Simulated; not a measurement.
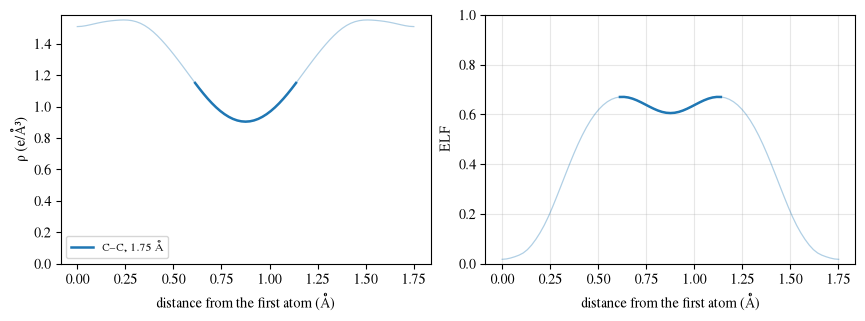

C. Valence electron density and ELF along straight lines between neighbouring atoms. Thin, pale parts lie inside the atomic spheres.

Space group P6₃/mmc; set up as C, dhcp; a generated structure, not necessarily the stable one; changed on purpose from its base cell (volume × 1.04).

Theory: DFT, revPBE, plane waves (420 eV) with PAW, scalar-relativistic.

Core electrons are frozen (PAW), and the valence fields are smoothed inside the atomic spheres.

```
CELL_PARAMETERS angstrom
1.75089 0.00000 0.00000
-0.87544 1.51631 0.00000
0.00000 0.00000 19.05398
ATOMIC_POSITIONS crystal
C 0.00000 0.00000 0.00000
C 0.00000 0.00000 0.50000
C 0.33333 0.66667 0.25000
C 0.66667 0.33333 0.75000
```

### What can be read from the curves?

C–C (1.75 Å): ρ is about 0.9 e/Å³ halfway; the ELF peaks at about 0.65 between the atoms.

The revPBE equation of state behind this (4 atoms in its input) took 3 s of wall time on 2 threads of Arm Neoverse V1. The host was shared, and the program was a development build.
